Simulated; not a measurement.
# Si/ZnS/CoSi2: a contact from a semiconductor to a metal, part 4 of 6

Aim: where the metal's Fermi level sits in the semiconductor's gap in Si/ZnS/CoSi2, and what the stack passes. The semiconductor is Si diamond(111), undoped, with its far face capped by hydrogen, and the metal is CoSi2 fluorite(111), with ZnS wurtzite(0001) between them (whole bilayers). After relaxation the nearest pair at the metal is Si–Zn at 2.43 Å, along the normal. The common net has a side of 3.85 Å, which strains the semiconductor by -0.5 %, the layer between by +0.0 % and the metal by +1.6 %, against typed lattice constants near PBE's. The first steps treat the bulk crystals alone.

PBE DFT, plane waves, PAW files (the session's first sound run).

So far. Step 4 (Relaxing the interfaces): The largest force component on a free atom ends at 0.014 eV/Å. The work functions of the outer faces are 3.82 and 4.06 eV.

## 5. The contact's transmission, atomic planes in the barrier 4, gap between the electrodes 8.77 Å

This step: PBE DFT, plane waves, PAW files; ballistic transmission by layer matching between semi-infinite leads.

System of this step: Si/ZnS/CoSi2. The cell holds 52 atoms: 38 Si, 2 S, 2 Zn, 9 Co and 1 H. Cell: a = 3.850 Å, b = 3.850 Å, c = 93.224 Å, α = 90.0°, β = 90.0°, γ = 120.0°. Regions: left electrode, 20 atoms (20 Si); barrier, 4 atoms (2 S and 2 Zn); right electrode, 27 atoms (18 Si and 9 Co). Vacuum lies along c.

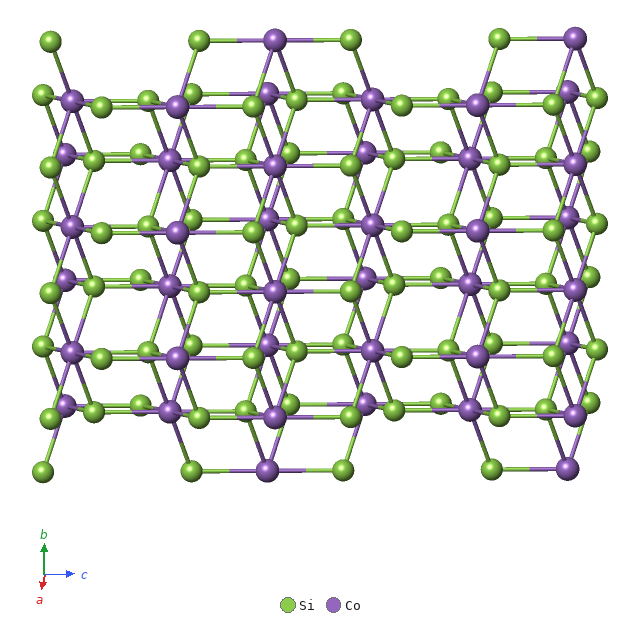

The cell of this step (silicon green, sulfur blue, zinc red, cobalt purple, hydrogen orange). Drawn is a stretch of 17 Å of the 65 Å that the atoms span along c, seen along the normal of the bc plane, with neighbouring cells across it.

The semiconductor is one lead and the metal the other. The lead's open channels mark its band edges against the Fermi level.

Contents of input.yaml:

```yaml
crystal:
  lattice:
    - [3.85, 0.0, 0.0]
    - [-1.925, 3.3341978046, 0.0]
    - [0.0, 0.0, 93.2242367071]
  atoms:
    - { symbol: Si, position: [0.66666667, 0.33333333, 0.1662657754] }
    - { symbol: Si, position: [0.0, 0.0, 0.1748070822] }
    - { symbol: Si, position: [0.0, 0.0, 0.2002045096] }
    - { symbol: Si, position: [0.33333333, 0.66666667, 0.2087458165] }
    - { symbol: Si, position: [0.33333333, 0.66666667, 0.2341432439] }
    - { symbol: Si, position: [0.66666667, 0.33333333, 0.2426845508] }
    - { symbol: Si, position: [0.66666667, 0.33333333, 0.2680819782] }
    - { symbol: Si, position: [0.0, 0.0, 0.276623285] }
    - { symbol: Si, position: [0.0, 0.0, 0.3020207124] }
    - { symbol: Si, position: [0.33333333, 0.66666667, 0.3105620193] }
    - { symbol: Si, position: [0.33333333, 0.66666667, 0.3359594467] }
    - { symbol: Si, position: [0.66666667, 0.33333333, 0.3445007536] }
    - { symbol: Si, position: [0.66666667, 0.33333333, 0.369898181] }
    - { symbol: Si, position: [0.0, 0.0, 0.3784394878] }
    - { symbol: Si, position: [0.0, 0.0, 0.4038369152] }
    - { symbol: Si, position: [0.33333333, 0.66666667, 0.4123782221] }
    - { symbol: Si, position: [0.33333333, 0.66666667, 0.4377756495] }
    - { symbol: Si, position: [0.66666667, 0.33333333, 0.4463169564] }
    - { symbol: Si, position: [0.66666667, 0.33333333, 0.4716280106] }
    - { symbol: Si, position: [0.0, 0.0, 0.4792644865] }
    - { symbol: S, position: [0.0, 0.0, 0.5033404761] }
    - { symbol: Zn, position: [0.33333333, 0.66666667, 0.512906672] }
    - { symbol: S, position: [0.33333333, 0.66666667, 0.5372267053] }
    - { symbol: Zn, position: [0.0, 0.0, 0.5472698199] }
    - { symbol: Si, position: [0.0, 0.0, 0.5733895931] }
    - { symbol: Co, position: [0.33333333, 0.66666667, 0.5799120066] }
    - { symbol: Si, position: [0.66666667, 0.33333333, 0.5871693027] }
    - { symbol: Si, position: [0.33333333, 0.66666667, 0.6040887862] }
    - { symbol: Co, position: [0.66666667, 0.33333333, 0.6120449918] }
    - { symbol: Si, position: [0.0, 0.0, 0.6200011974] }
    - { symbol: Si, position: [0.66666667, 0.33333333, 0.636920681] }
    - { symbol: Co, position: [0.0, 0.0, 0.6448768866] }
    - { symbol: Si, position: [0.33333333, 0.66666667, 0.6528330922] }
    - { symbol: Si, position: [0.0, 0.0, 0.6697525758] }
    - { symbol: Co, position: [0.33333333, 0.66666667, 0.6777087814] }
    - { symbol: Si, position: [0.66666667, 0.33333333, 0.685664987] }
    - { symbol: Si, position: [0.33333333, 0.66666667, 0.7025844706] }
    - { symbol: Co, position: [0.66666667, 0.33333333, 0.7105406762] }
    - { symbol: Si, position: [0.0, 0.0, 0.7184968818] }
    - { symbol: Si, position: [0.66666667, 0.33333333, 0.7354163654] }
    - { symbol: Co, position: [0.0, 0.0, 0.743372571] }
    - { symbol: Si, position: [0.33333333, 0.66666667, 0.7513287766] }
    - { symbol: Si, position: [0.0, 0.0, 0.7682482602] }
    - { symbol: Co, position: [0.33333333, 0.66666667, 0.7762044658] }
    - { symbol: Si, position: [0.66666667, 0.33333333, 0.7841606714] }
    - { symbol: Si, position: [0.33333333, 0.66666667, 0.801080155] }
    - { symbol: Co, position: [0.66666667, 0.33333333, 0.8090363606] }
    - { symbol: Si, position: [0.0, 0.0, 0.8169925662] }
    - { symbol: Si, position: [0.66666667, 0.33333333, 0.8339120498] }
    - { symbol: Co, position: [0.0, 0.0, 0.8418682554] }
    - { symbol: Si, position: [0.33333333, 0.66666667, 0.849824461] }
    - { symbol: H, position: [0.66666667, 0.33333333, 0.150175539] }
kpoints:
  mp_grid: { grid: [8, 8, 1] }
scf:
  occupations: { method: fermi_dirac, width: 0.1 }
  max_iter: 150
hamiltonian:
  xc: pbe
efield:
  axis: 3
  dipole_correction: true
output:
  transmission:
    kmesh: [12, 12]
    e_range: [-2.5, 2.5]
    de: 0.05
    leads: [[8, 10], [37, 40]]
  dos: { projected: true, e_range: [-6, 5], de: 0.05 }
  write_potential: true
  write_density: true
  volumetric_format: npy
  elf: true
```

On the command line:

```console
$ dft run input.yaml --threads 8 --pin off --max-ram 24576MiB --backend cpu --events-out ev --progress --plain --runs-dir out
```

Numbers of over 12 decimals in the logs are rounded to 6 here.

Log:

```text
[...]
Crystal: 52 atoms, lattice volume = 1196.688 Å³
Basis set: ecut = 420 eV, 23435 PW (Γ)
Bands: 223, of which v1, the nominal top of the filled ones, is band 171 counted from 1 (170 counted from 0)
Symmetry: 6 space group operations
[...]
k-points: 10 of 64 (time reversal used)
[...]
SCF iter   1: F=—  HF=-78767.481990 eV  |F-HF|=—  |Δ(HF+E_count)|=         —  Δρ=5.90e-3  dr2=2.00e1  ethr=1.77e-3  p=-0.063 e·Å  D=-9.56e-3 V/Å  ΔV_dip=0.89 eV  dr2_dipole=9.36e0  V_vac-E_F(+/−)=4.58/3.69 eV  ⟨swp⟩=9.1  Hψ=12028  notcnv=0  defer=97
[...]
SCF iter  19: F=-78767.369531 eV  HF=-78767.369531 eV  |F-HF|=4.99e-8  |Δ(HF+E_count)|=   8.86e-8  Δρ=6.31e-7  dr2=4.27e-8  ethr=2.92e-11  p=-0.053 e·Å  D=-7.95e-3 V/Å  ΔV_dip=0.74 eV  dr2_dipole=2.35e-8  V_vac-E_F(+/−)=4.96/4.22 eV  ⟨swp⟩=1.1  Hψ=4595  notcnv=0
SCF 1 converged in 19 iterations: F = -78767.369531 eV  dr2 = 4.27e-8
[...]
transmission: 121 of 1159 steps passed
transmission: 243 of 1159 steps passed
[...]
transmission: 1159 of 1159 steps passed
WARN: The output density's exchange-correlation potential varies sharply where the density is thin. Do not read a vacuum level from v_tot or v_xc, or from such a field of the output density. On a cell that repeats whose density bears no net charge and no dipole along the vacuum's axis use v_es (v_loc + v_h of the components); under efield.dipole_correction with no amplitude use v_es + v_field, which holds any externa [...]
SCF converged after 19 iterations
Free energy (F): -78767.369531 eV
[...]
Internal energy: -78766.955915 eV  (E = F + TS)
E sigma→0 (E₀):  -78767.162723 eV
Entropy (-TS):   -0.413616 eV (-7.954 meV/atom)
Fermi energy:    5.110777 eV
Dipole field:    D = -0.008039 V/Å  (p = -0.053162 e·Å, saw-weighted, corrected)
Work function:   Φ+ = 4.9630 eV   Φ− = 4.2136 eV
[...]
--- Band table (eV; the first three rows and the last of 10) ---
  k-point 0: bands = [... 167 lower, 6.1231, 6.2480, 6.3294, 6.3580, 6.3580, 6.4411, 6.5715, 6.5768, ... 48 higher]
  k-point 1: bands = [... 167 lower, 5.8547, 5.9933, 6.0621, 6.2709, 6.4284, 6.5421, 6.5790, 6.6290, ... 48 higher]
  k-point 2: bands = [... 167 lower, 5.0489, 5.0636, 5.3623, 5.4393, 5.6841, 5.6844, 5.8387, 5.9792, ... 48 higher]
  k-point 9: bands = [... 167 lower, 4.3817, 4.4987, 4.5804, 4.6322, 4.6484, 4.6747, 4.7134, 5.1626, ... 48 higher]
--- Transmission ---
  basis      : 121 plane waves across, 61 finite elements along
  points     : 19, standing for a mesh of 12 x 12
  energies   : 101 from -2.500000 to 2.500000 eV about the Fermi level, 0.050000 eV apart; the leads are filled to 0.000000 eV, and channels, transmission and decay are at 0.000000 eV
  crystal 0  : Si2, at the sites [8, 10], period 3.1639 Å, over 30.06 Å; its Hamiltonian steps by up to 38.0 meV: too much for a lead, lay more layers or, if its atoms are ordered, name the step of that order
    offset         : up to 0.0000 Å between an atom of the period and one for which it stands
    channels       : 0.000000e0 a spin
    conductance    : none, the energies end too early or step too widely for 300 K: set another output.transmission.e_range or a lower de, or, where they end at an eighth of basis.ecutwfc, a higher one
    slowest decay  : 0.0920 /Å at (0.4167, 0.0000)
  crystal 1  : Si2Co1, at the sites [37, 40], period 3.0607 Å, over 25.51 Å; its Hamiltonian steps by up to 7.9 meV
[...]
channels       : 1.270833e0 a spin
[...]
slowest decay  : 0.0950 /Å at (0.4167, 0.0833)
  junction   : crystal 0 to crystal 1, 29.74 to 64.71 Å
    transmission   : 0.000000e0 a spin
[...]
```

The job ended after 3.5 min (8 threads of Arm Neoverse V2, shared host; peak memory 9.7 GiB; 26 min of CPU time).

Numbers from this step:

```
free energy                                         : -78767.3695 eV
Fermi energy                                        : 5.111 eV
level to which the leads are filled                 : 0 eV from the Fermi level
transmission at the Fermi level (a spin, zone mean) : 0
channels of the lower lead                          : 0
channels of the upper lead                          : 1.271
potential step in the lower lead                    : 38 meV
potential step in the upper lead                    : 7.9 meV
work function, upper face                           : 4.963 eV
work function, lower face                           : 4.214 eV
dipole moment                                       : -0.05316 e·Å
dipole field                                        : -0.008039 V/Å
```

One spin. The transmission, zone mean by energy, zero at the Fermi level:

```tsv
energy (eV)	transmission, zone mean
-2.5000	0.201
-2.2500	0.0614
-2.0000	0.0131
-1.7500	0.0102
-1.5000	0.0392
-1.2500	0.00285
-1.0000	0.00114
-0.7500	8.3e-4
-0.5000	8.4e-5
-0.2500	0
0.0000	0
0.2500	0
0.5000	0.00480
0.7500	0.00175
1.0000	0.00417
1.2500	0.0212
1.5000	0.0936
1.7500	0.174
1.9500	0.253
2.0000	0.218
2.2500	0.292
2.4500	0.530
2.5000	0.479
```

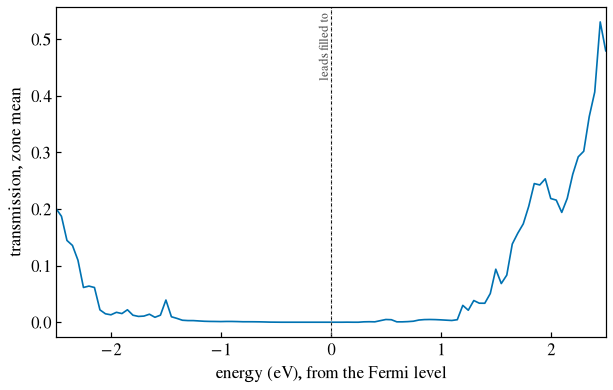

Transmission, zone mean, plotted against energy.

One spin. Open channels, zone mean against energy, zero at the Fermi level:

```tsv
energy (eV)	lower lead	upper lead
-2.5000	1.72	1.23
-2.2500	1.55	1.23
-2.0000	1.47	1.55
-1.7500	1.22	1.83
-1.5000	0.854	1.82
-1.2500	0.646	1.51
-1.0000	0.312	1.63
-0.7500	0.146	1.88
-0.5000	0.0208	1.79
-0.2500	0	1.60
0.0000	0	1.27
0.2500	0.0417	1.15
0.5000	0.333	0.979
0.7500	0.583	0.736
1.0000	0.833	0.597
1.2500	1.28	0.639
1.5000	1.57	0.611
1.7500	2.03	0.924
2.0000	2.28	1.26
2.2500	2.03	1.63
2.5000	1.83	1.83
```

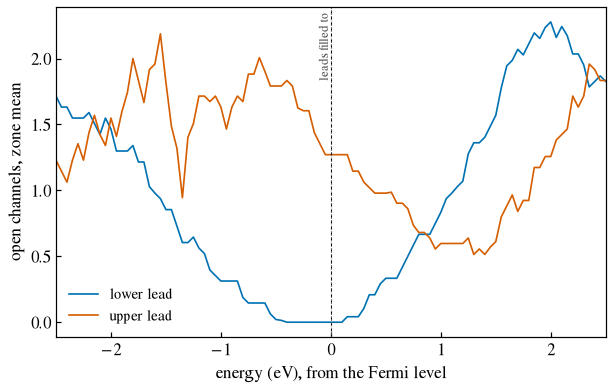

Open channels, zone mean against energy.

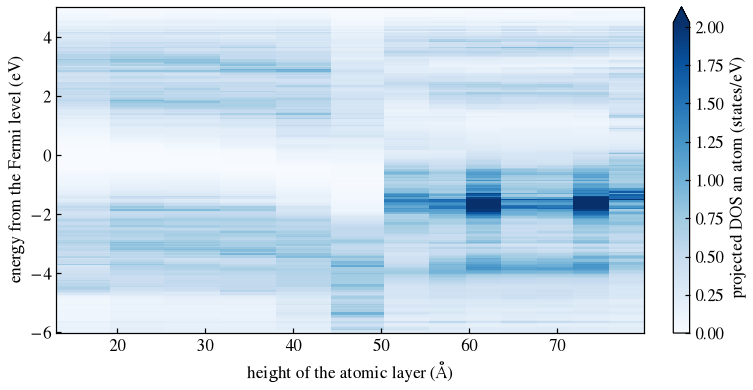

Projected DOS an atom over height of the atomic layer and energy from the Fermi level. Layers: H Si Si Si Si Si Si Si Si Si Si Si Si Si Si Si Si Si Si Si Si S Zn S Zn Si Co Si Si Co Si Si Co Si Si Co Si Si Co Si Si Co Si Si Co Si Si Co Si Si Co Si; projections on atoms miss part of the total, and the computed bands can run out at the top of the range; a column is the mean of 4 neighbouring layers, the last of those left over.

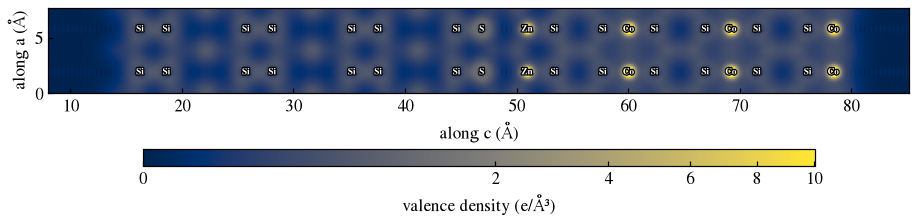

Valence density in the ca plane at fractional y = 0.000, with atoms of Si and S and Zn and Co within 0.2 Å of it. It is the smooth field of the valence electrons, not physical close to the nuclei. The map starts off the cell's origin, so that atoms lie inside it. The colour scale is stretched toward low values. The far vacuum is left out of the map.

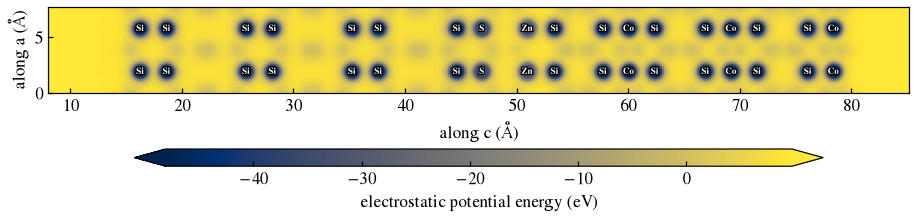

Electrostatic potential energy in the ca plane at fractional y = 0.000, with atoms of Si and S and Zn and Co within 0.2 Å of it. With pseudopotentials it is smooth inside the atoms' cores, unlike the true potential. The map starts off the cell's origin, so that atoms lie inside it. The far vacuum is left out of the map.

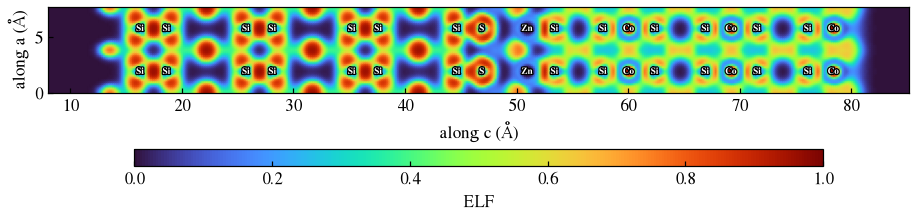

ELF in the ca plane at fractional y = 0.000, with atoms of Si and S and Zn and Co within 0.2 Å of it. It is the smooth field of the valence electrons, not physical close to the nuclei. The map starts off the cell's origin, so that atoms lie inside it. The far vacuum is left out of the map.

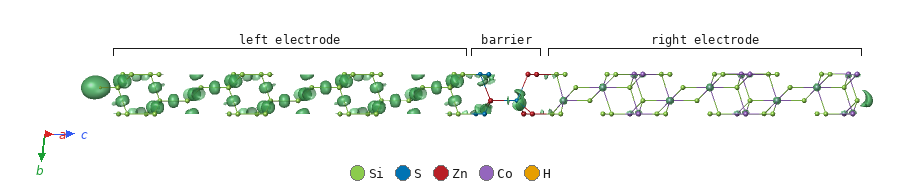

Surface of ELF = 0.85. H lies hidden behind other atoms in this view.

The semiconductor's channels close between -0.45 and +0.15 eV. In the worse lead the potential repeats within 38 meV, which the program flags as too much for a lead, so the lead is short or a field runs through it.

(Continued in part 5 of 6.)

[Logs are printed without paths, hosts, clocks, repeated set-up lines and the standing remarks that a program may print on its own settings, such as how far it seeks lower states.]

[Hosts, paths, dates, database ids (printed as entryN), source tags and the programs' standing remarks are cut or masked in the printed files.]
